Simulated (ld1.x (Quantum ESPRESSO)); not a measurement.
**B: generating and testing an ultrasoft potential**

Do these settings give a usable potential? It is generated, then checked for transferability, scattering, ghosts and hardness.

The numbers are computed with ld1.x (Quantum ESPRESSO) 7.5 (LDA (PW92), scalar-relativistic, spin-unpolarised reference atom).

## 1. The atom and the settings

The settings as typed:

* element: boron (B, Z = 5)
* type: ultrasoft
* frozen core: [He]
* valence charge: 3
* reference configuration: 2s2 2p1
* partial waves: 2s (bound): rcut 1.30, rcutus 1.75 bohr; 2s channel at -0.3 Ry: rcut 1.30, rcutus 1.75 bohr; 2p (bound): rcut 2.75, rcutus 3.00 bohr; 2p channel at 1.75 Ry: rcut 2.75, rcutus 3.00 bohr; 3d channel at 0.05 Ry: rcut 2.25, rcutus 3.05 bohr
* local potential: all-electron potential smoothed inside 1.30 bohr (lloc = -1)
* core correction: a·sin(br)/r model core, default radius (core density twice the valence density)
* augmentation charge: built from norm-conserving waves at rcut, not smoothed further

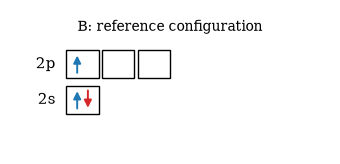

The outer shells as boxes. The arrows follow Hund's rule for the drawing; the calculation itself is spin-unpolarised.

The nodes and maxima of the atom's own shells, from an earlier all-electron run, set the scale for the radii.

All-electron outer shells of the reference configuration (LDA (PW92), scalar-relativistic, ld1.x):

```json
{"shell": "1s", "level (eV)": "-178.67", "outermost node (bohr)": "–", "outermost maximum (bohr)": "0.21"}
{"shell": "2s", "level (eV)": "-9.38", "outermost node (bohr)": "0.46", "outermost maximum (bohr)": "1.52"}
{"shell": "2p", "level (eV)": "-3.72", "outermost node (bohr)": "–", "outermost maximum (bohr)": "1.55"}
```

## 2. The generation run

Input file B.in:

```
 &input
   title='B', zed=5., rel=1, dft='PW', iswitch=3,
   config='[He] 2s2 2p1 3d-2',
   nld=3, rlderiv=3.30, eminld=-3.0, emaxld=5.0, deld=0.02
 /
 &inputp
   pseudotype=3, tm=.true., lloc=-1, rcloc=1.30,
   nlcc=.true.,
   file_pseudopw='B.UPF', file_wfcaegen='ae.wfc', file_wfcncgen='nc.wfc', file_beta='beta', file_chi='chi', file_wfcusgen='us.wfc'
 /
5
2S  1  0   2.00   0.00  1.30  1.75  0.0
2S  1  0   0.00  -0.30  1.30  1.75  0.0
2P  2  1   1.00   0.00  2.75  3.00  0.0
2P  2  1   0.00   1.75  2.75  3.00  0.0
3D  3  2  -2.00   0.05  2.25  3.05  0.0
 &test
   configts(1)='2s2 2p1'
 /
```

Launch:

```
$ ld1.x < B.in > B.out
```

What the program wrote to B.out (without the banner and most projector matrices):

```text
     Program LD1 v.7.5

     !!!!!!!!!!!!!!!!!!! WARNING !!!!!!!!!!!!!!!!!!!!!!!
     Message from routine ld1_readin:
     US requires at least two energies per channel 3D
     !!!!!!!!!!!!!!!!!!!!!!!!!!!!!!!!!!!!!!!!!!!!!!!!!!!
     --------------------------- All-electron run ----------------------------

     B
     scalar relativistic calculation

     atomic number is  5.00
     dft =PW   lsd =0 sic =0 latt =0  beta=0.20 tr2=1.0E-14
     Exchange-correlation= PW
                           (   1   4   0   0   0   0   0)
     mesh =1059 r(mesh) = 101.04461 a.u. xmin = -7.00 dx = 0.01250
     1 Ry =  13.60569312 eV, c = 137.03599908

     n l     nl                  e(Ry)          e(Ha)          e(eV)
     1 0     1S 1( 2.00)       -13.1320        -6.5660      -178.6696
     2 0     2S 1( 2.00)        -0.6897        -0.3448        -9.3836
     2 1     2P 1( 1.00)        -0.2731        -0.1365        -3.7152

     final scf error:  7.5E-15 reached in  31 iterations

     Etot =     -48.701142 Ry,     -24.350571 Ha,    -662.612798 eV

     Ekin =      48.362378 Ry,      24.181189 Ha,     658.003674 eV
     Encl =    -113.027778 Ry,     -56.513889 Ha,   -1537.821262 eV
     Eh   =      23.011916 Ry,      11.505958 Ha,     313.093071 eV
     Exc  =      -7.047659 Ry,      -3.523829 Ha,     -95.888281 eV

     normalization and overlap integrals

     s(1S/1S) =  1.000000  <r> =   0.3322  <r2> =    0.1500  r(max) =   0.2129
     s(2S/2S) =  1.000000  <r> =   1.9653  <r2> =    4.6701  r(max) =   1.5152
     s(2P/2P) =  1.000000  <r> =   2.2893  <r2> =    6.8038  r(max) =   1.5536

     ------------------------ End of All-electron run ------------------------

     --------------------- Generating US pseudopotential ---------------------

      Generating local potential from pseudized AE potential:
      Matching radius rcloc =   1.3000

      Local pseudo, rcloc= 1.304 Estimated cut-off energy=    13.90 Ry

      Computing core charge for nlcc:

       r > 0.69 : true rho core
       r < 0.69 : rho core = a sin(br)/r    a=   2.12  b=   3.83

      Integrated core pseudo-charge :   0.52

      Wfc   2S  rcut= 1.304  Using Troullier-Martins method
      Wfc-us  2S rcutus= 1.760  Estimated cut-off energy=    14.79 Ry

      Wfc   2S  rcut= 1.304  Using Troullier-Martins method
      Wfc-us  2S rcutus= 1.760  Estimated cut-off energy=    15.67 Ry

      Wfc   2P  rcut= 2.761  Using Troullier-Martins method
      Wfc-us  2P rcutus= 2.976  Estimated cut-off energy=     8.95 Ry

      Wfc   2P  rcut= 2.761  Using Troullier-Martins method
      Wfc-us  2P rcutus= 2.976  Estimated cut-off energy=     8.74 Ry

      Wfc   3D  rcut= 2.260  Using Troullier-Martins method
      Wfc-us  3D rcutus= 3.051  Estimated cut-off energy=    11.00 Ry

     ------------------- End of pseudopotential generation -------------------

     [... the all-electron block is printed once more ...]


     Computing logarithmic derivative in   3.30961
     Computing logarithmic derivative in   3.30961
     Computing the partial wave expansion
     R is outside the sphere for l=    0 j= 0.00
     R is outside the sphere for l=    0 j= 0.00
     R is outside the sphere for l=    1 j= 0.00
     R is outside the sphere for l=    1 j= 0.00
     R is outside the sphere for l=    2 j= 0.00

     ---------------------- Testing the pseudopotential ----------------------

     B
     scalar relativistic calculation

     atomic number is  5.00   valence charge is  3.00
     dft =PW   lsd =0 sic =0 latt =0  beta=0.20 tr2=1.0E-14
     mesh =1059 r(mesh) = 101.04461 xmin = -7.00 dx = 0.01250

     n l     nl             e AE (Ry)        e PS (Ry)    De AE-PS (Ry)
     1 0     2S   1( 2.00)       -0.68969       -0.68969        0.00000
     2 1     2P   1( 1.00)       -0.27307       -0.27307        0.00000

     eps = 6.3E-16  iter =  3

     Etot =     -48.701142 Ry,     -24.350571 Ha,    -662.612798 eV
     Etotps =    -5.704500 Ry,      -2.852250 Ha,     -77.613683 eV

     Ekin =       1.934998 Ry,       0.967499 Ha,      26.326995 eV
     Encl =     -10.545709 Ry,      -5.272854 Ha,    -143.481680 eV
     Ehrt =       3.959396 Ry,       1.979698 Ha,      53.870326 eV
     Ecxc =      -2.186519 Ry,      -1.093260 Ha,     -29.749108 eV
     (Ecc =      -0.532324 Ry,      -0.266162 Ha,      -7.242641 eV)
     Epseu=       1.133333 Ry,       0.566667 Ha,      15.419784 eV

     ---------------------- End of pseudopotential test ----------------------
```

It took 0.88 s on 1 thread of Neoverse-V2, shared host. This counts the later configuration tests of the new file too.

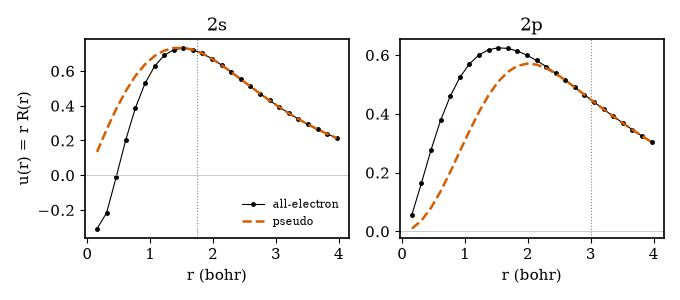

Bound waves of the atom and their pseudo partners (2s, 2p), with the matching radii dotted. The curves join 26 sampled radii.

## 3. Transferability test

Input file B.test.in:

```
 &input
   title='B', zed=5., rel=1, dft='PW', iswitch=2,
   config='[He] 2s2 2p1 3d-2'
 /
 &test
   file_pseudo='B.UPF', nconf=10,
   configts(1)='2s2 2p1',
   configts(2)='2s2 2p0',
   configts(3)='2s1 2p0',
   configts(4)='2s2 2p0.5',
   configts(5)='2s2 2p1.3',
   configts(6)='2s0 2p3',
   configts(7)='2s1 2p1',
   configts(8)='2s1 2p2',
   configts(9)='2s2 2p1', lsdts(9)=1,
   configts(10)='2s1 2p0', lsdts(10)=1
 /
```

Launch:

```
$ ld1.x < B.test.in > B.test.out
```

B.test.out, the pseudopotential blocks:

```text
     ---------------------- Testing the pseudopotential ----------------------

     B
     scalar relativistic calculation

     atomic number is  5.00   valence charge is  3.00
     dft =PW   lsd =0 sic =0 latt =0  beta=0.20 tr2=1.0E-14
     mesh =1059 r(mesh) = 101.04461 xmin = -7.00 dx = 0.01250

     n l     nl             e AE (Ry)        e PS (Ry)    De AE-PS (Ry)
     1 0     2S   1( 2.00)       -0.68969       -0.68969        0.00000
     2 1     2P   1( 1.00)       -0.27307       -0.27307        0.00000

     eps = 6.3E-16  iter =  3

     Etot =     -48.701142 Ry,     -24.350571 Ha,    -662.612798 eV
     Etotps =    -5.704500 Ry,      -2.852250 Ha,     -77.613683 eV

     Ekin =       1.934998 Ry,       0.967499 Ha,      26.326995 eV
     Encl =     -10.545709 Ry,      -5.272854 Ha,    -143.481680 eV
     Ehrt =       3.959396 Ry,       1.979698 Ha,      53.870326 eV
     Ecxc =      -2.186519 Ry,      -1.093260 Ha,     -29.749108 eV
     (Ecc =      -0.532324 Ry,      -0.266162 Ha,      -7.242641 eV)
     Epseu=       1.133333 Ry,       0.566667 Ha,      15.419784 eV

     ---------------------- End of pseudopotential test ----------------------

     ---------------------- Testing the pseudopotential ----------------------

     B
     [...]
     n l     nl             e AE (Ry)        e PS (Ry)    De AE-PS (Ry)
     1 0     2S   1( 2.00)       -1.42667       -1.41983       -0.00684  !
     2 1     2P   1( 0.00)       -0.98897       -0.97021       -0.01876  !

     eps = 7.3E-18  iter =  7

     Etot =     -48.089534 Ry,     -24.044767 Ha,    -654.291436 eV
     Etotps =    -5.097216 Ry,      -2.548608 Ha,     -69.351155 eV
     dEtot_ae =       0.611609 Ry
     dEtot_ps =       0.607285 Ry,   Delta E=       0.004324 Ry

     [...]
     ---------------------- End of pseudopotential test ----------------------

     ---------------------- Testing the pseudopotential ----------------------

     B
     [...]
     n l     nl             e AE (Ry)        e PS (Ry)    De AE-PS (Ry)
     1 0     2S   1( 1.00)       -2.30296       -2.28990       -0.01306  !
     2 1     2P   1( 0.00)       -1.87513       -1.80641       -0.06872  !

     eps = 3.7E-15  iter =  6

     Etot =     -46.230166 Ry,     -23.115083 Ha,    -628.993453 eV
     Etotps =    -3.247519 Ry,      -1.623759 Ha,     -44.184746 eV
     dEtot_ae =       2.470976 Ry
     dEtot_ps =       2.456982 Ry,   Delta E=       0.013995 Ry

     [...]
     ---------------------- End of pseudopotential test ----------------------

     ---------------------- Testing the pseudopotential ----------------------

     B
     [...]
     n l     nl             e AE (Ry)        e PS (Ry)    De AE-PS (Ry)
     1 0     2S   1( 2.00)       -1.03283       -1.03430        0.00147
     2 1     2P   1( 0.50)       -0.60197       -0.60018       -0.00179

     eps = 6.2E-18  iter =  7

     Etot =     -48.485037 Ry,     -24.242518 Ha,    -659.672530 eV
     Etotps =    -5.488427 Ry,      -2.744213 Ha,     -74.673852 eV
     dEtot_ae =       0.216106 Ry
     dEtot_ps =       0.216074 Ry,   Delta E=       0.000032 Ry

     [...]
     ---------------------- End of pseudopotential test ----------------------

     ---------------------- Testing the pseudopotential ----------------------

     B
     [...]
     n l     nl             e AE (Ry)        e PS (Ry)    De AE-PS (Ry)
     1 0     2S   1( 2.00)       -0.51493       -0.51275       -0.00218
     2 1     2P   1( 1.30)       -0.10955       -0.10797       -0.00158

     eps = 2.1E-16  iter = 10

     Etot =     -48.757804 Ry,     -24.378902 Ha,    -663.383713 eV
     Etotps =    -5.760928 Ry,      -2.880464 Ha,     -78.381419 eV
     dEtot_ae =      -0.056661 Ry
     dEtot_ps =      -0.056428 Ry,   Delta E=      -0.000234 Ry

     [...]
     ---------------------- End of pseudopotential test ----------------------

     ---------------------- Testing the pseudopotential ----------------------

     B
     [...]
     n l     nl             e AE (Ry)        e PS (Ry)    De AE-PS (Ry)
     1 0     2S   1( 0.00)       -0.75241       -0.76384        0.01143  !
     2 1     2P   1( 3.00)       -0.33148       -0.34019        0.00871  !

     eps = 6.8E-15  iter = 10

     Etot =     -47.863337 Ry,     -23.931668 Ha,    -651.213873 eV
     Etotps =    -4.864079 Ry,      -2.432039 Ha,     -66.179162 eV
     dEtot_ae =       0.837806 Ry
     dEtot_ps =       0.840422 Ry,   Delta E=      -0.002616 Ry

     [...]
     ---------------------- End of pseudopotential test ----------------------

     ---------------------- Testing the pseudopotential ----------------------

     B
     [...]
     n l     nl             e AE (Ry)        e PS (Ry)    De AE-PS (Ry)
     1 0     2S   1( 1.00)       -1.43250       -1.45160        0.01910  !
     2 1     2P   1( 1.00)       -0.99477       -1.00024        0.00546  !

     eps = 7.8E-17  iter =  7

     Etot =     -47.651832 Ry,     -23.825916 Ha,    -648.336199 eV
     Etotps =    -4.646755 Ry,      -2.323377 Ha,     -63.222317 eV
     dEtot_ae =       1.049311 Ry
     dEtot_ps =       1.057746 Ry,   Delta E=      -0.008435 Ry

     [...]
     ---------------------- End of pseudopotential test ----------------------

     ---------------------- Testing the pseudopotential ----------------------

     B
     [...]
     n l     nl             e AE (Ry)        e PS (Ry)    De AE-PS (Ry)
     1 0     2S   1( 1.00)       -0.72369       -0.72878        0.00509  !
     2 1     2P   1( 2.00)       -0.30472       -0.30853        0.00381

     eps = 5.5E-17  iter =  7

     Etot =     -48.283311 Ry,     -24.141656 Ha,    -656.927918 eV
     Etotps =    -5.286045 Ry,      -2.643022 Ha,     -71.920300 eV
     dEtot_ae =       0.417831 Ry
     dEtot_ps =       0.418456 Ry,   Delta E=      -0.000625 Ry

     [...]
     ---------------------- End of pseudopotential test ----------------------

     ---------------------- Testing the pseudopotential ----------------------

     B
     [...]
     n l     nl             e AE (Ry)        e PS (Ry)    De AE-PS (Ry)
     1 0     2S   1( 1.00)       -0.72065       -0.72280        0.00215
     2 1     2P   1( 1.00)       -0.30103       -0.30262        0.00159
     1 0     2S   2( 1.00)       -0.63820       -0.63719       -0.00102
     2 1     2P   2( 0.00)       -0.22693       -0.22636       -0.00057

     eps = 7.6E-15  iter =  8

     Etot =     -48.719658 Ry,     -24.359829 Ha,    -662.864716 eV
     Etotps =    -5.723515 Ry,      -2.861757 Ha,     -77.872388 eV
     dEtot_ae =      -0.018516 Ry
     dEtot_ps =      -0.019015 Ry,   Delta E=       0.000499 Ry

     [...]
     ---------------------- End of pseudopotential test ----------------------

     ---------------------- Testing the pseudopotential ----------------------

     B
     [...]
     n l     nl             e AE (Ry)        e PS (Ry)    De AE-PS (Ry)
     1 0     2S   1( 1.00)       -2.37911       -2.36627       -0.01284  !
     2 1     2P   1( 0.00)       -1.94698       -1.87796       -0.06902  !
     1 0     2S   2( 0.00)       -2.11428       -2.10337       -0.01091  !
     2 1     2P   2( 0.00)       -1.70022       -1.62774       -0.07248  !

     eps = 1.4E-15  iter =  7

     Etot =     -46.284461 Ry,     -23.142231 Ha,    -629.732174 eV
     Etotps =    -3.301712 Ry,      -1.650856 Ha,     -44.922081 eV
     dEtot_ae =       2.416681 Ry
     dEtot_ps =       2.402788 Ry,   Delta E=       0.013893 Ry

     [...]
     ---------------------- End of pseudopotential test ----------------------
```

Energies count from the reference configuration 2s2 2p1; the error is all-electron less pseudo. Spin-polarised rows fill open shells by Hund's rule and count from the unpolarised reference.

| valence configuration | charge | ΔE all-electron (eV) | error AE − PS (meV) |
| --- | --- | --- | --- |
| 2s2 2p0 | +1 | 8.321 | +59 |
| 2s1 2p0 | +2 | 33.619 | +190 |
| 2s2 2p0.5 | +0.5 | 2.940 | +0.4 |
| 2s2 2p1.3 | -0.3 | -0.771 | -3.2 |
| 2s0 2p3 | 0 | 11.399 | -36 |
| 2s1 2p1 | +1 | 14.277 | -115 |
| 2s1 2p2 | 0 | 5.685 | -8.5 |
| 2s2 2p1 (spin-polarised) | 0 | -0.252 | +6.8 |
| 2s1 2p0 (spin-polarised) | +2 | 32.881 | +189 |

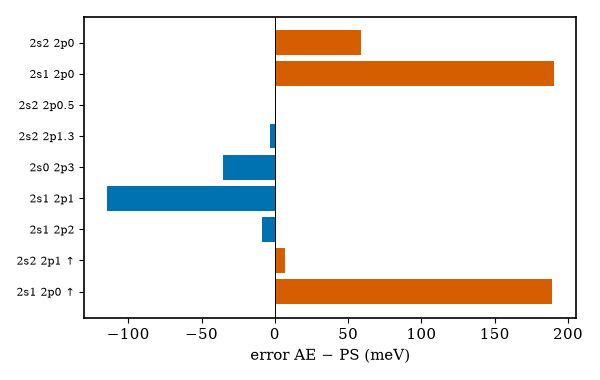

Error of the potential in each test configuration; ↑ marks spin-polarised tests.

## 4. Does it scatter like the atom?

Taken from the files of the generation run. The phase is arctan(r·u′/u) with u = r·R, unwrapped, with energies in Ry. A pole is an energy at which the radial function vanishes at the test radius. The pseudo phase is shifted by a multiple of π to meet the all-electron one at the reference energy. Levels narrower than the energy grid can be missing from the poles. Left out: p, d, where the overlap operator is not positive , so their phases aren't trusted. The last column is the largest difference on the grid between −1 and +1 Ry.

```tsv
channel	radius (bohr)	reference (Ry)	poles AE	poles PS	window around the reference with phases within 0.05 rad (Ry)	largest difference near zero (rad)
s	3.31	-0.69	-0.49, 2.92	-0.49, 2.91	the whole range	0.000
```

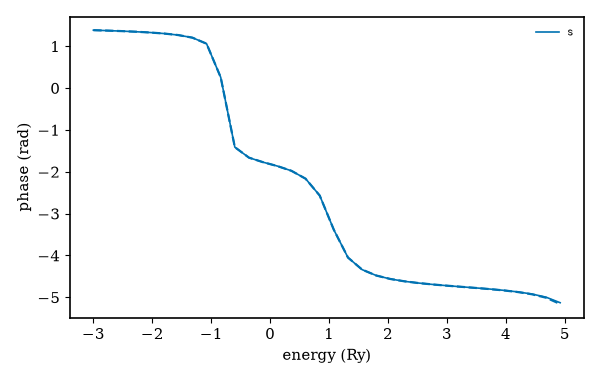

Phases by channel: all-electron solid, pseudo dashed.

## 5. Plane-wave convergence, by spherical Bessel functions

This step uses the generator's waves and projectors in a separate script. Basis: spherical Bessel functions vanishing at 20 bohr, q² up to the cutoff; potential fixed at the reference.

No cutoffs are read. The overlap operator is not positive in p, d (lowest eigenvalue -10.466), so the test is not defined there. The ghost test is not conclusive.

## 6. Summary of results

| quantity | value |
| --- | --- |
| cutoffs | not determined |
| bound ghosts | not determined |
| largest test error (AE − PS), unpolarised tests | +190 meV, for 2s1 2p0 |
| largest phase difference near zero energy, channels read | 0.000 rad |
| lowest eigenvalue of the overlap (Bessel basis) | -10.466 (d) |

In words: The overlap operator is not positive definite in p, d, so a plane-wave run would break down once the basis is large enough. The worst unpolarised test, 2s1 2p0, is off by 190 meV on 33.6 eV; by total energies transferability rates as poor. No cutoffs are read. Ghosts could not be judged. Near zero energy the phases of the channels with partial waves that could be evaluated agree within 0.001 rad.
